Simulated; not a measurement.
## Electronic structure of GaGeH6P in real space

Input file:

```
basis:
  gaussian:
    orbitals: def2-TZVPD
crystal:
  periodic: [false, false, false]
  atoms:
    - symbol: Ga
      position_ang: [1.029220, 1.048882, -1.720092]
    - symbol: Ge
      position_ang: [1.040578, -0.570802, 1.430079]
    - symbol: P
      position_ang: [0.449134, 1.521392, 0.500927]
    - symbol: H
      position_ang: [0.575279, -1.807207, 0.604691]
    - symbol: H
      position_ang: [2.501603, 0.539177, -2.010013]
    - symbol: H
      position_ang: [0.007196, 1.369684, -2.886999]
    - symbol: H
      position_ang: [-0.955962, 1.249023, 0.349227]
    - symbol: H
      position_ang: [0.415156, -0.664744, 2.850159]
    - symbol: H
      position_ang: [2.588642, -0.596828, 1.541899]
total_charge: 0
hamiltonian:
  xc: {name: PBE0}
output: {forces: true, orbitals: {seedname: orbitals}}
```

Launched as:

```sh
dft run input.yaml --threads 2 --pin off --max-ram 4350MiB --events-out events.jsonl --progress --plain --runs-dir runs
```

Geometry: BLYP-D3(BJ)/def2-SVP.

Computed with an electronic-structure code, isolated molecule in a Gaussian basis; Kohn-Sham density functional theory, functional PBE0.

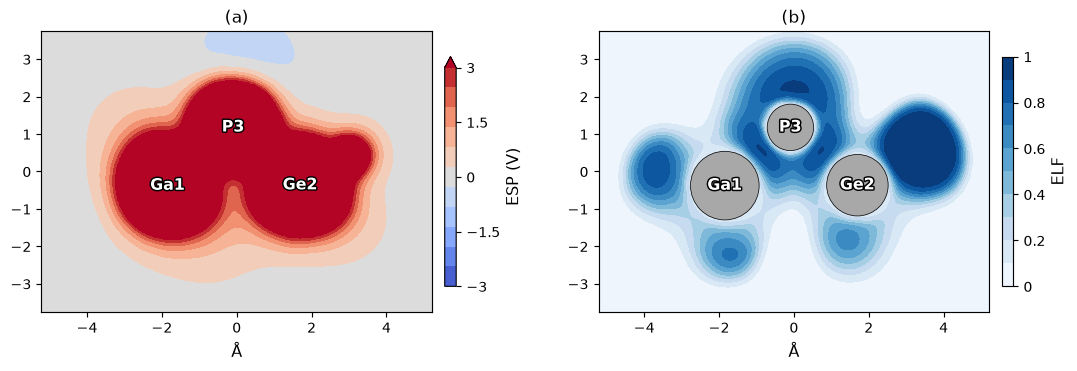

Figure 1. (a) electrostatic potential; (b) ELF on the plane of atoms Ga1, P3 and Ge2. Grey discs cover the atomic cores in the ELF map.

**Describe what can be read from this map.**

The section cuts through Ga, Ge and P sites. Ga–P (2.34 Å): the ELF peaks at about 0.90 between the atoms (localised, covalent bonding). Ge–P (2.36 Å): the ELF peaks at about 0.90 between the atoms; localised, covalent bonding. The ELF also peaks beside P3, away from the bonds: lone-pair regions. In this plane, outside the dense part of the molecule, the potential is most negative (−0.4 V) near P3.

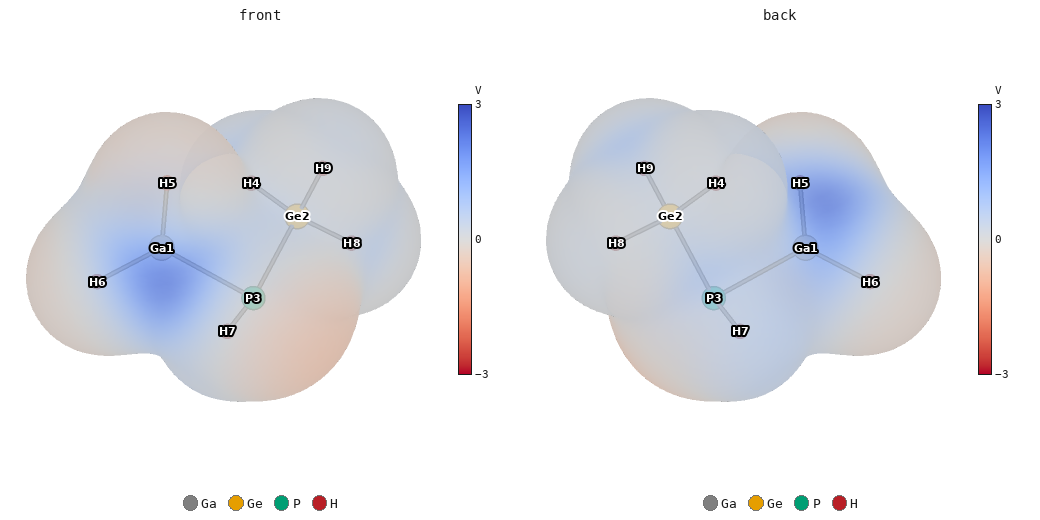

Figure 2. The molecular electrostatic potential painted on the density surface at 0.001 e/bohr³, seen from the front and from behind; the colour scale runs from red (negative) to blue (positive).

**Which sites attract a positive test charge, and which a negative one?**

A positive charge is drawn to the negative regions and a negative charge to the positive ones. The most negative region (about −0.6 V, or −14 kcal/mol for a unit charge) lies over P3, the most positive (about +2.0 V, or +46 kcal/mol for a unit charge) over Ga1.

**What dipole moment does the calculation give?**

Its dipole moment is 0.62 D.

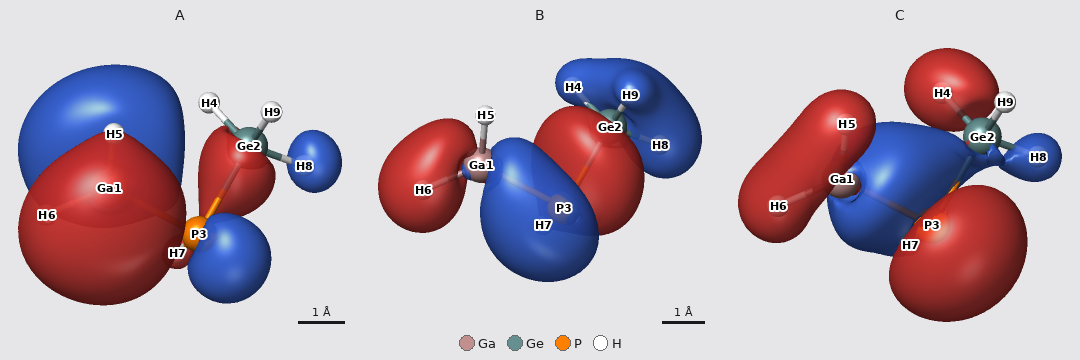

Figure 3. Three frontier orbitals at ±0.06 Å⁻³ᐟ² (red and blue are the two phases), in no order.

**Which picture is the HOMO−1, the HOMO and the LUMO?**

B is the HOMO−1 (−8.16 eV). It lies mainly on P3 (about 45 %), Ge2 (about 20 %), Ga1 (about 15 %) and H6 (about 10 %). C is the HOMO (−7.17 eV). It lies mainly on P3 (about 60 %), Ga1 (about 15 %) and Ge2 (about 5 %). A is the LUMO (−1.85 eV). Its weight (Hirshfeld) is mainly on Ga1 (about 70 %), P3 (about 10 %) and Ge2 (about 5 %).

**What is the HOMO–LUMO gap?**

5.32 eV between the orbital energies.

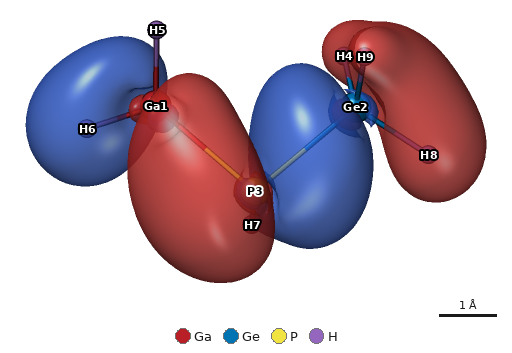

Figure 4. The HOMO−1 at ±0.06 Å⁻³ᐟ² (blue and red are the two phases), seen at a tilt.

**Describe this orbital and give its energy.**

Its weight (Hirshfeld) is mainly on P3 (about 45 %), Ge2 (about 20 %), Ga1 (about 15 %) and H6 (about 10 %). Its energy is −8.16 eV.

Run time: the run behind this (9 atoms in its input) took 11 s of wall time on 2 threads of Arm Neoverse V2. The host was shared with other jobs. The program was a development build.
